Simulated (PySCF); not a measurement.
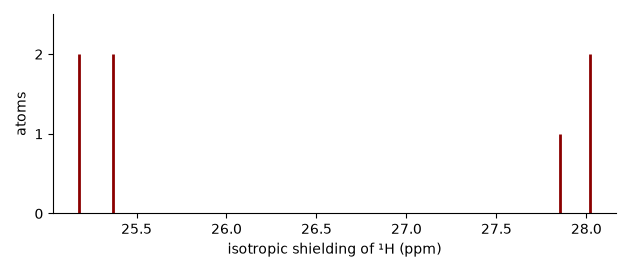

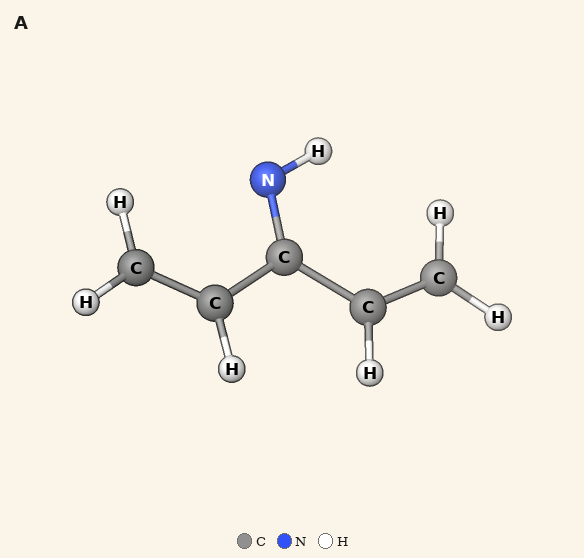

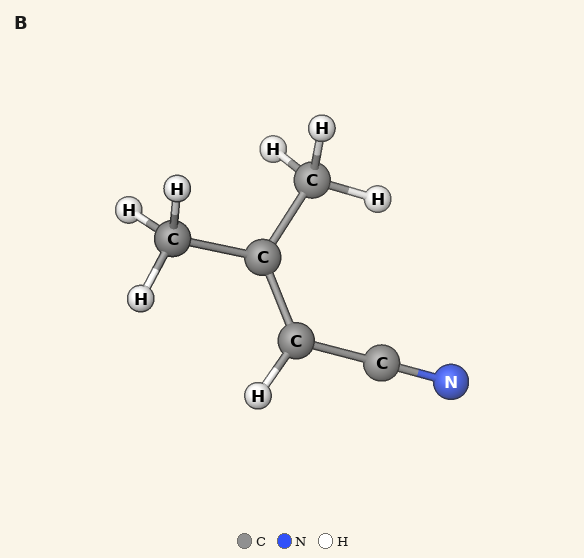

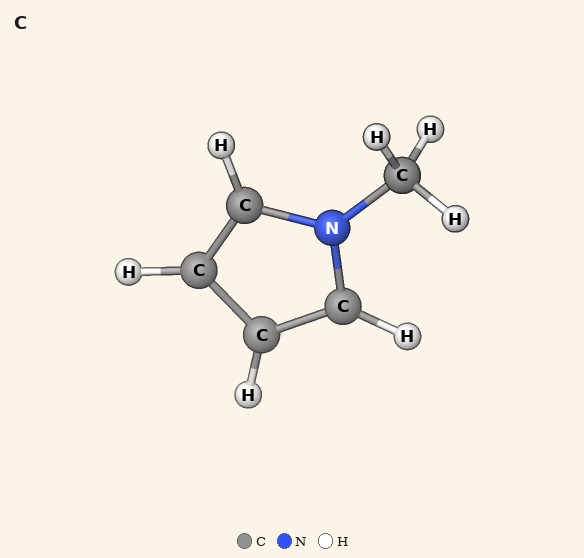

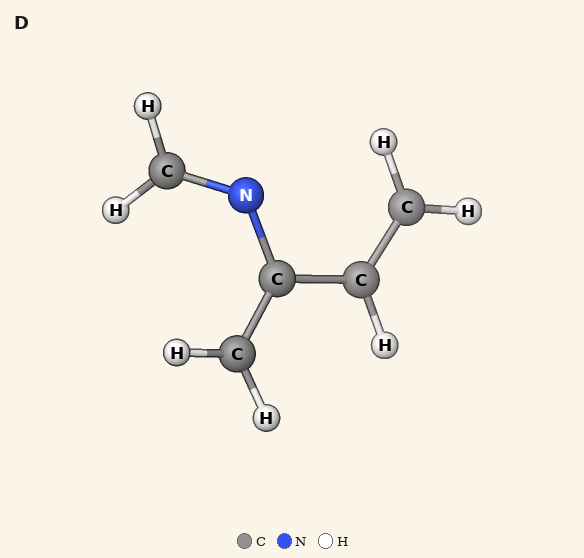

The sticks are computed shieldings of one of the molecules, for one fixed geometry (GFN2-xTB) with near-equal lines merged to their mean. Low shielding means a high chemical shift. Method: GIAO PBE0/pcSseg-1 NMR shielding, non-relativistic, gas phase (PySCF 2.14.0).

> Which molecule gives this pattern?

C, `Cn1cccc1`. Its 7 H atoms give lines at 25.18 (2 atoms), 25.37 (2 atoms), 27.86, 28.02 (2 atoms) ppm.

Timing: 4 timed runs behind this (PBE0/pcSseg-1 NMR shielding; inputs of 13 atoms) took 9.7 to 18 s of wall time each, on one thread (processor not recorded).
